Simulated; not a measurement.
# AlN2H6F: molecular dynamics (part 1 of 3)

- system: AlN2H6F
- method: RKS BHLYP/6-31G*

It belongs to a series of runs on one base structure; here: dynamics from the highest image of the converged band. Figures and captions count atoms from 1; the log counts them from 0 in places.

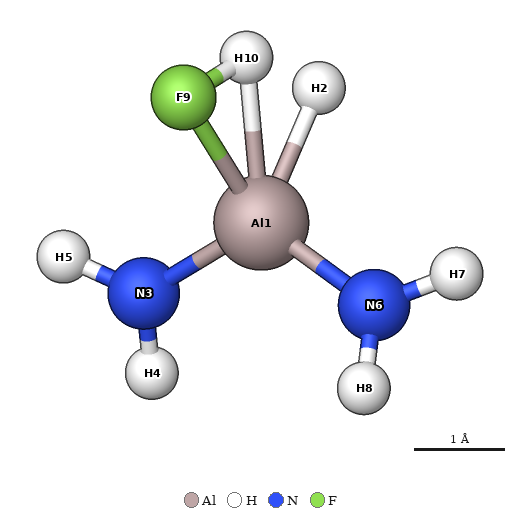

**Figure 1.** The starting structure (ball-and-stick view, seen at a tilt; atoms are numbered from 1 in the order of the input). Sticks mark near contacts. Bond lengths as drawn: Al–F 1.92 Å, Al–H 1.71 to 1.88 Å, Al–N 1.77 Å, F–H 1.05 Å and H–N 1.00 Å.

## The input
```yaml
crystal:
  periodic: [false, false, false]
  atoms:
    - { symbol: Al, position_ang: [0.011235, 0.254546, -0.090379] }
    - { symbol: H, position_ang: [-0.140364, -0.065043, 1.578424] }
    - { symbol: "N", position_ang: [1.566532, 0.08819, -0.918412] }
    - { symbol: H, position_ang: [1.745755, -0.575422, -1.648388] }
    - { symbol: H, position_ang: [2.41242, 0.563335, -0.665222] }
    - { symbol: "N", position_ang: [-1.527556, -0.084425, -0.892397] }
    - { symbol: H, position_ang: [-2.368399, -0.35195, -0.416002] }
    - { symbol: H, position_ang: [-1.693827, -0.002799, -1.877998] }
    - { symbol: F, position_ang: [0.139093, 1.919919, 0.855176] }
    - { symbol: H, position_ang: [-0.00789, 1.15185, 1.5572] }
basis:
  gaussian: { orbitals: "6-31G*" }
hamiltonian:
  xc: { name: BHLYP }
md:
  timestep: 0.5
  n_steps: 200
  ensemble: nve
  temperature: 100.0
  initial_velocities: maxwell_boltzmann
  seed: 8652
```

Machine: 1 thread of Arm Neoverse V2, 24 GiB of memory available, shared host.

Command:
```bash
dft run input.yaml --threads 1 --pin off --max-ram 2048MiB --backend cpu --events-out ev --progress --plain --runs-dir out
```

## Output
```
Engine: dft, aarch64-unknown-linux-gnu
Functional definition: BHLYP
  parameter a = 0.5
  exchange = (1 - a)*b88_x + a*exact_x
  correlation = lyp_c
828 factors; integrals over basis functions are off by at most 4.2e-4 eV
mean field evaluation 1: about -12380.8386 eV, gradient 6.8e1 eV
mean field evaluation 2: about -12379.3450 eV, gradient 7.1e1 eV
mean field evaluation 4: about -12389.5689 eV, gradient 9.1e-1 eV
mean field evaluation 8: about -12389.6023 eV, gradient 6.2e-3 eV
mean field -12389.60232469 eV, -455.3094874581 hartree, gradient 1.7e-5 eV, S^2 0.000000; 0 other end points of the search recorded, 0 dependent functions left out
the calculation of the forces begins
reference -12389.60249619 eV, -455.3094937608 hartree; 21, 21 occupied and 55, 55 virtual orbitals, 828 factors
md step     0: t =     0.00 fs  T =   100.0 K  F+E_penalty+E_count = -12389.60232469 eV  E_kin = 0.103408 eV  conserved = -12389.49891669 eV  (24 SCF iters)
these checks for a lower state are left out or cut short: starts, cluster_reference, orbital_swaps, neighbouring_geometries, increment
828 factors; integrals over basis functions are off by at most 4.1e-4 eV
mean field evaluation 16: about -12389.5655 eV, gradient 8.5e-1 eV
mean field -12389.60000092 eV, -455.3094020611 hartree, gradient 2.1e-5 eV, S^2 0.000000; 0 other end points of the search recorded, 0 dependent functions left out
the calculation of the forces begins
reference -12389.60017246 eV, -455.3094083654 hartree; 21, 21 occupied and 55, 55 virtual orbitals, 828 factors
md step     1: t =     0.50 fs  T =    97.8 K  F+E_penalty+E_count = -12389.60000092 eV  E_kin = 0.101144 eV  conserved = -12389.49885728 eV  (30 SCF iters)
[... from here on the SCF iterations and repeated set-up lines of each step are left out, up to the last step ...]
md step     2: t =     1.00 fs  T =    92.1 K  F+E_penalty+E_count = -12389.59395142 eV  E_kin = 0.095250 eV  conserved = -12389.49870150 eV  (30 SCF iters)
md step     3: t =     1.50 fs  T =    85.2 K  F+E_penalty+E_count = -12389.58658091 eV  E_kin = 0.088062 eV  conserved = -12389.49851901 eV  (24 SCF iters)
md step     4: t =     2.00 fs  T =    79.6 K  F+E_penalty+E_count = -12389.58068755 eV  E_kin = 0.082287 eV  conserved = -12389.49840055 eV  (24 SCF iters)
md step     5: t =     2.50 fs  T =    77.1 K  F+E_penalty+E_count = -12389.57808141 eV  E_kin = 0.079679 eV  conserved = -12389.49840276 eV  (24 SCF iters)
md step     6: t =     3.00 fs  T =    77.6 K  F+E_penalty+E_count = -12389.57872969 eV  E_kin = 0.080220 eV  conserved = -12389.49851012 eV  (24 SCF iters)
md step     7: t =     3.50 fs  T =    79.6 K  F+E_penalty+E_count = -12389.58098906 eV  E_kin = 0.082343 eV  conserved = -12389.49864613 eV  (24 SCF iters)
md step     8: t =     4.00 fs  T =    81.3 K  F+E_penalty+E_count = -12389.58275852 eV  E_kin = 0.084034 eV  conserved = -12389.49872496 eV  (24 SCF iters)
md step     9: t =     4.50 fs  T =    81.3 K  F+E_penalty+E_count = -12389.58279399 eV  E_kin = 0.084093 eV  conserved = -12389.49870052 eV  (29 SCF iters)
md step    10: t =     5.00 fs  T =    80.1 K  F+E_penalty+E_count = -12389.58143729 eV  E_kin = 0.082854 eV  conserved = -12389.49858332 eV  (30 SCF iters)
md step    11: t =     5.50 fs  T =    79.4 K  F+E_penalty+E_count = -12389.58048584 eV  E_kin = 0.082063 eV  conserved = -12389.49842333 eV  (30 SCF iters)
md step    12: t =     6.00 fs  T =    81.4 K  F+E_penalty+E_count = -12389.58242819 eV  E_kin = 0.084145 eV  conserved = -12389.49828275 eV  (30 SCF iters)
md step    13: t =     6.50 fs  T =    88.3 K  F+E_penalty+E_count = -12389.58947680 eV  E_kin = 0.091266 eV  conserved = -12389.49821094 eV  (29 SCF iters)
md step    14: t =     7.00 fs  T =   101.1 K  F+E_penalty+E_count = -12389.60279128 eV  E_kin = 0.104561 eV  conserved = -12389.49823053 eV  (30 SCF iters)
md step    15: t =     7.50 fs  T =   119.7 K  F+E_penalty+E_count = -12389.62212433 eV  E_kin = 0.123790 eV  conserved = -12389.49833429 eV  (30 SCF iters)
md step    16: t =     8.00 fs  T =   142.6 K  F+E_penalty+E_count = -12389.64595870 eV  E_kin = 0.147469 eV  conserved = -12389.49848956 eV  (30 SCF iters)
md step    17: t =     8.50 fs  T =   167.7 K  F+E_penalty+E_count = -12389.67206086 eV  E_kin = 0.173409 eV  conserved = -12389.49865201 eV  (25 SCF iters)
md step    18: t =     9.00 fs  T =   192.9 K  F+E_penalty+E_count = -12389.69823102 eV  E_kin = 0.199445 eV  conserved = -12389.49878596 eV  (29 SCF iters)
md step    19: t =     9.50 fs  T =   216.6 K  F+E_penalty+E_count = -12389.72291710 eV  E_kin = 0.224031 eV  conserved = -12389.49888607 eV  (30 SCF iters)
md step    20: t =    10.00 fs  T =   238.3 K  F+E_penalty+E_count = -12389.74537971 eV  E_kin = 0.246405 eV  conserved = -12389.49897470 eV  (30 SCF iters)
md step    21: t =    10.50 fs  T =   257.6 K  F+E_penalty+E_count = -12389.76544441 eV  E_kin = 0.266387 eV  conserved = -12389.49905703 eV  (29 SCF iters)
md step    22: t =    11.00 fs  T =   275.1 K  F+E_penalty+E_count = -12389.78348859 eV  E_kin = 0.284438 eV  conserved = -12389.49905041 eV  (29 SCF iters)
md step    23: t =    11.50 fs  T =   292.8 K  F+E_penalty+E_count = -12389.80155632 eV  E_kin = 0.302755 eV  conserved = -12389.49880091 eV  (29 SCF iters)
md step    24: t =    12.00 fs  T =   316.1 K  F+E_penalty+E_count = -12389.82519296 eV  E_kin = 0.326902 eV  conserved = -12389.49829106 eV  (29 SCF iters)
md step    25: t =    12.50 fs  T =   353.1 K  F+E_penalty+E_count = -12389.86303575 eV  E_kin = 0.365158 eV  conserved = -12389.49787808 eV  (29 SCF iters)
md step    26: t =    13.00 fs  T =   409.3 K  F+E_penalty+E_count = -12389.92131456 eV  E_kin = 0.423242 eV  conserved = -12389.49807211 eV  (30 SCF iters)
md step    27: t =    13.50 fs  T =   481.5 K  F+E_penalty+E_count = -12389.99681366 eV  E_kin = 0.497919 eV  conserved = -12389.49889444 eV  (30 SCF iters)
md step    28: t =    14.00 fs  T =   558.1 K  F+E_penalty+E_count = -12390.07689104 eV  E_kin = 0.577135 eV  conserved = -12389.49975630 eV  (30 SCF iters)
md step    29: t =    14.50 fs  T =   626.6 K  F+E_penalty+E_count = -12390.14800714 eV  E_kin = 0.647910 eV  conserved = -12389.50009679 eV  (29 SCF iters)
md step    30: t =    15.00 fs  T =   681.1 K  F+E_penalty+E_count = -12390.20413027 eV  E_kin = 0.704290 eV  conserved = -12389.49983990 eV  (29 SCF iters)
md step    31: t =    15.50 fs  T =   724.4 K  F+E_penalty+E_count = -12390.24834709 eV  E_kin = 0.749091 eV  conserved = -12389.49925574 eV  (30 SCF iters)
md step    32: t =    16.00 fs  T =   764.4 K  F+E_penalty+E_count = -12390.28911834 eV  E_kin = 0.790463 eV  conserved = -12389.49865575 eV  (30 SCF iters)
md step    33: t =    16.50 fs  T =   809.7 K  F+E_penalty+E_count = -12390.33551328 eV  E_kin = 0.837264 eV  conserved = -12389.49824948 eV  (29 SCF iters)
md step    34: t =    17.00 fs  T =   866.1 K  F+E_penalty+E_count = -12390.39378653 eV  E_kin = 0.895636 eV  conserved = -12389.49815014 eV  (26 SCF iters)
md step    35: t =    17.50 fs  T =   935.2 K  F+E_penalty+E_count = -12390.46545948 eV  E_kin = 0.967039 eV  conserved = -12389.49842031 eV  (29 SCF iters)
md step    36: t =    18.00 fs  T =  1012.7 K  F+E_penalty+E_count = -12390.54633622 eV  E_kin = 1.047250 eV  conserved = -12389.49908603 eV  (29 SCF iters)
md step    37: t =    18.50 fs  T =  1089.2 K  F+E_penalty+E_count = -12390.62634626 eV  E_kin = 1.126287 eV  conserved = -12389.50005887 eV  (30 SCF iters)
md step    38: t =    19.00 fs  T =  1151.2 K  F+E_penalty+E_count = -12390.69143364 eV  E_kin = 1.190478 eV  conserved = -12389.50095593 eV  (29 SCF iters)
md step    39: t =    19.50 fs  T =  1188.5 K  F+E_penalty+E_count = -12390.72997190 eV  E_kin = 1.228962 eV  conserved = -12389.50100954 eV  (29 SCF iters)
md step    40: t =    20.00 fs  T =  1203.4 K  F+E_penalty+E_count = -12390.74407187 eV  E_kin = 1.244434 eV  conserved = -12389.49963815 eV  (29 SCF iters)
md step    41: t =    20.50 fs  T =  1217.1 K  F+E_penalty+E_count = -12390.75631817 eV  E_kin = 1.258563 eV  conserved = -12389.49775488 eV  (29 SCF iters)
md step    42: t =    21.00 fs  T =  1254.4 K  F+E_penalty+E_count = -12390.79467610 eV  E_kin = 1.297117 eV  conserved = -12389.49755927 eV  (29 SCF iters)
md step    43: t =    21.50 fs  T =  1317.3 K  F+E_penalty+E_count = -12390.86173277 eV  E_kin = 1.362238 eV  conserved = -12389.49949479 eV  (29 SCF iters)
md step    44: t =    22.00 fs  T =  1380.5 K  F+E_penalty+E_count = -12390.92897475 eV  E_kin = 1.427542 eV  conserved = -12389.50143246 eV  (30 SCF iters)
md step    45: t =    22.50 fs  T =  1416.3 K  F+E_penalty+E_count = -12390.96629947 eV  E_kin = 1.464529 eV  conserved = -12389.50177008 eV  (29 SCF iters)
md step    46: t =    23.00 fs  T =  1417.2 K  F+E_penalty+E_count = -12390.96633448 eV  E_kin = 1.465545 eV  conserved = -12389.50078942 eV  (29 SCF iters)
md step    47: t =    23.50 fs  T =  1395.4 K  F+E_penalty+E_count = -12390.94240325 eV  E_kin = 1.442948 eV  conserved = -12389.49945547 eV  (29 SCF iters)
md step    48: t =    24.00 fs  T =  1369.5 K  F+E_penalty+E_count = -12390.91460560 eV  E_kin = 1.416158 eV  conserved = -12389.49844723 eV  (29 SCF iters)
md step    49: t =    24.50 fs  T =  1354.6 K  F+E_penalty+E_count = -12390.89880579 eV  E_kin = 1.400753 eV  conserved = -12389.49805238 eV  (29 SCF iters)
md step    50: t =    25.00 fs  T =  1356.8 K  F+E_penalty+E_count = -12390.90142516 eV  E_kin = 1.403083 eV  conserved = -12389.49834172 eV  (30 SCF iters)
md step    51: t =    25.50 fs  T =  1372.0 K  F+E_penalty+E_count = -12390.91800984 eV  E_kin = 1.418747 eV  conserved = -12389.49926314 eV  (30 SCF iters)
md step    52: t =    26.00 fs  T =  1386.4 K  F+E_penalty+E_count = -12390.93426817 eV  E_kin = 1.433693 eV  conserved = -12389.50057505 eV  (25 SCF iters)
md step    53: t =    26.50 fs  T =  1381.8 K  F+E_penalty+E_count = -12390.93052770 eV  E_kin = 1.428865 eV  conserved = -12389.50166315 eV  (29 SCF iters)
md step    54: t =    27.00 fs  T =  1344.6 K  F+E_penalty+E_count = -12390.89191593 eV  E_kin = 1.390383 eV  conserved = -12389.50153284 eV  (29 SCF iters)
md step    55: t =    27.50 fs  T =  1279.8 K  F+E_penalty+E_count = -12390.82305513 eV  E_kin = 1.323421 eV  conserved = -12389.49963417 eV  (30 SCF iters)
md step    56: t =    28.00 fs  T =  1215.3 K  F+E_penalty+E_count = -12390.75407476 eV  E_kin = 1.256761 eV  conserved = -12389.49731382 eV  (30 SCF iters)
md step    57: t =    28.50 fs  T =  1182.0 K  F+E_penalty+E_count = -12390.71933707 eV  E_kin = 1.222271 eV  conserved = -12389.49706576 eV  (30 SCF iters)
md step    58: t =    29.00 fs  T =  1183.3 K  F+E_penalty+E_count = -12390.72268126 eV  E_kin = 1.223678 eV  conserved = -12389.49900325 eV  (30 SCF iters)
md step    59: t =    29.50 fs  T =  1194.4 K  F+E_penalty+E_count = -12390.73579968 eV  E_kin = 1.235059 eV  conserved = -12389.50074113 eV  (29 SCF iters)
md step    60: t =    30.00 fs  T =  1189.9 K  F+E_penalty+E_count = -12390.73132380 eV  E_kin = 1.230448 eV  conserved = -12389.50087554 eV  (29 SCF iters)
md step    61: t =    30.50 fs  T =  1165.3 K  F+E_penalty+E_count = -12390.70482104 eV  E_kin = 1.204965 eV  conserved = -12389.49985624 eV  (30 SCF iters)
md step    62: t =    31.00 fs  T =  1133.1 K  F+E_penalty+E_count = -12390.67030076 eV  E_kin = 1.171701 eV  conserved = -12389.49859965 eV  (29 SCF iters)
md step    63: t =    31.50 fs  T =  1111.2 K  F+E_penalty+E_count = -12390.64674846 eV  E_kin = 1.149067 eV  conserved = -12389.49768105 eV  (29 SCF iters)
md step    64: t =    32.00 fs  T =  1113.3 K  F+E_penalty+E_count = -12390.64857452 eV  E_kin = 1.151231 eV  conserved = -12389.49734336 eV  (24 SCF iters)
md step    65: t =    32.50 fs  T =  1144.5 K  F+E_penalty+E_count = -12390.68113559 eV  E_kin = 1.183460 eV  conserved = -12389.49767568 eV  (24 SCF iters)
md step    66: t =    33.00 fs  T =  1199.6 K  F+E_penalty+E_count = -12390.73911934 eV  E_kin = 1.240458 eV  conserved = -12389.49866124 eV  (29 SCF iters)
md step    67: t =    33.50 fs  T =  1264.0 K  F+E_penalty+E_count = -12390.80714126 eV  E_kin = 1.307089 eV  conserved = -12389.50005245 eV  (29 SCF iters)
md step    68: t =    34.00 fs  T =  1318.3 K  F+E_penalty+E_count = -12390.86437005 eV  E_kin = 1.363215 eV  conserved = -12389.50115477 eV  (29 SCF iters)
md step    69: t =    34.50 fs  T =  1348.9 K  F+E_penalty+E_count = -12390.89579473 eV  E_kin = 1.394863 eV  conserved = -12389.50093198 eV  (29 SCF iters)
md step    70: t =    35.00 fs  T =  1361.5 K  F+E_penalty+E_count = -12390.90704342 eV  E_kin = 1.407929 eV  conserved = -12389.49911437 eV  (25 SCF iters)
md step    71: t =    35.50 fs  T =  1381.4 K  F+E_penalty+E_count = -12390.92600258 eV  E_kin = 1.428507 eV  conserved = -12389.49749577 eV  (30 SCF iters)
md step    72: t =    36.00 fs  T =  1429.0 K  F+E_penalty+E_count = -12390.97594171 eV  E_kin = 1.477725 eV  conserved = -12389.49821666 eV  (30 SCF iters)
md step    73: t =    36.50 fs  T =  1494.9 K  F+E_penalty+E_count = -12391.04626369 eV  E_kin = 1.545836 eV  conserved = -12389.50042727 eV  (29 SCF iters)
md step    74: t =    37.00 fs  T =  1549.5 K  F+E_penalty+E_count = -12391.10394682 eV  E_kin = 1.602257 eV  conserved = -12389.50168977 eV  (29 SCF iters)
md step    75: t =    37.50 fs  T =  1573.1 K  F+E_penalty+E_count = -12391.12794796 eV  E_kin = 1.626660 eV  conserved = -12389.50128827 eV  (29 SCF iters)
md step    76: t =    38.00 fs  T =  1568.3 K  F+E_penalty+E_count = -12391.12179586 eV  E_kin = 1.621715 eV  conserved = -12389.50008046 eV  (29 SCF iters)
md step    77: t =    38.50 fs  T =  1550.8 K  F+E_penalty+E_count = -12391.10259466 eV  E_kin = 1.603622 eV  conserved = -12389.49897217 eV  (29 SCF iters)
md step    78: t =    39.00 fs  T =  1536.5 K  F+E_penalty+E_count = -12391.08719140 eV  E_kin = 1.588819 eV  conserved = -12389.49837207 eV  (30 SCF iters)
md step    79: t =    39.50 fs  T =  1534.4 K  F+E_penalty+E_count = -12391.08501814 eV  E_kin = 1.586658 eV  conserved = -12389.49835986 eV  (30 SCF iters)
md step    80: t =    40.00 fs  T =  1544.7 K  F+E_penalty+E_count = -12391.09621833 eV  E_kin = 1.597311 eV  conserved = -12389.49890754 eV  (30 SCF iters)
md step    81: t =    40.50 fs  T =  1559.0 K  F+E_penalty+E_count = -12391.11203281 eV  E_kin = 1.612122 eV  conserved = -12389.49991096 eV  (29 SCF iters)
md step    82: t =    41.00 fs  T =  1562.7 K  F+E_penalty+E_count = -12391.11696348 eV  E_kin = 1.615943 eV  conserved = -12389.50102067 eV  (29 SCF iters)
md step    83: t =    41.50 fs  T =  1541.1 K  F+E_penalty+E_count = -12391.09504407 eV  E_kin = 1.593603 eV  conserved = -12389.50144107 eV  (30 SCF iters)
md step    84: t =    42.00 fs  T =  1491.2 K  F+E_penalty+E_count = -12391.04226501 eV  E_kin = 1.541986 eV  conserved = -12389.50027935 eV  (29 SCF iters)
md step    85: t =    42.50 fs  T =  1431.7 K  F+E_penalty+E_count = -12390.97843392 eV  E_kin = 1.480488 eV  conserved = -12389.49794567 eV  (29 SCF iters)
md step    86: t =    43.00 fs  T =  1394.3 K  F+E_penalty+E_count = -12390.93868835 eV  E_kin = 1.441869 eV  conserved = -12389.49681957 eV  (29 SCF iters)
md step    87: t =    43.50 fs  T =  1393.4 K  F+E_penalty+E_count = -12390.93924866 eV  E_kin = 1.440915 eV  conserved = -12389.49833370 eV  (25 SCF iters)
md step    88: t =    44.00 fs  T =  1409.4 K  F+E_penalty+E_count = -12390.95809220 eV  E_kin = 1.457471 eV  conserved = -12389.50062110 eV  (29 SCF iters)
md step    89: t =    44.50 fs  T =  1410.9 K  F+E_penalty+E_count = -12390.96042922 eV  E_kin = 1.459000 eV  conserved = -12389.50142958 eV  (29 SCF iters)
```

Cost: the BHLYP/6-31G* dynamics run behind this (10 atoms in its input) needed 9.4 min of wall time on one thread of Arm Neoverse V2. The machine was shared, so the time is rough. The program was a development build.
